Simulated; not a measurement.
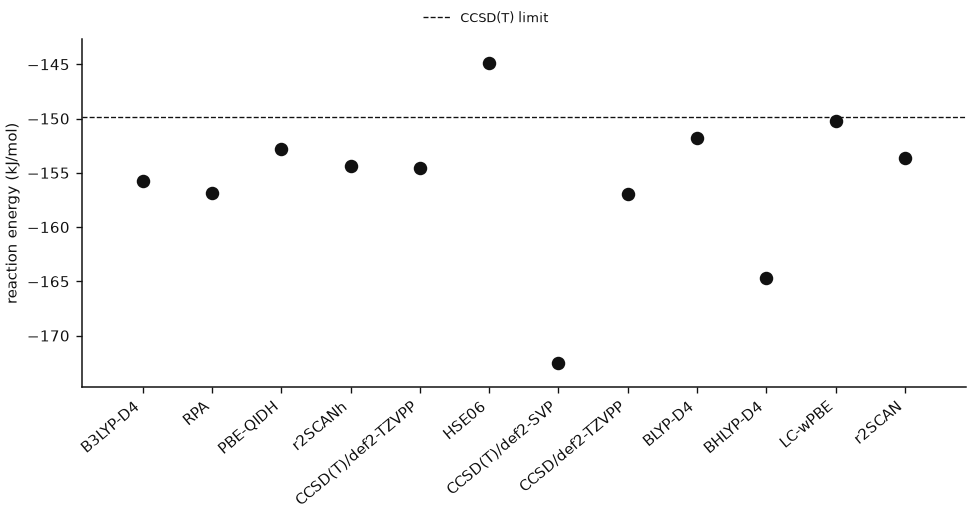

Electronic reaction energy of B₂NH₅ (BBN) + HF (F) → BNH₃F (NBF) + BH₃ (B) (SMILES in brackets) at several levels (functionals in def2-TZVPP unless a basis is named), isolated molecules at PBE0-D4 triple-zeta geometries, minima by their frequencies, no zero-point or thermal terms. The line is frozen-core CCSD(T) at the basis limit (MP2 extrapolated from triple and quadruple zeta, plus CCSD(T) less MP2 in a smaller set). RPA and PBE-QIDH hold a correlation term that converges slowly with the basis, so part of the distance to the limit is basis error. No dispersion term is added to PBE-QIDH, r2SCANh, HSE06, LC-wPBE and r2SCAN. The distance of CCSD(T)/def2-TZVPP, CCSD(T)/def2-SVP and CCSD/def2-TZVPP to the limit includes basis error. The limit lies 4.7 kJ/mol from CCSD(T)/def2-TZVPP, so the line itself is uncertain by a part of that.

Which level comes closest to the line (CCSD(T) limit), and which misses most?

Answer. Closest LC-wPBE (−150.2 kJ/mol), against −149.8 kJ/mol; farthest CCSD(T)/def2-SVP (−172.6 kJ/mol).

What range do the values span, the line included?

Answer. From −172.6 kJ/mol (CCSD(T)/def2-SVP) to −144.9 kJ/mol (HSE06).
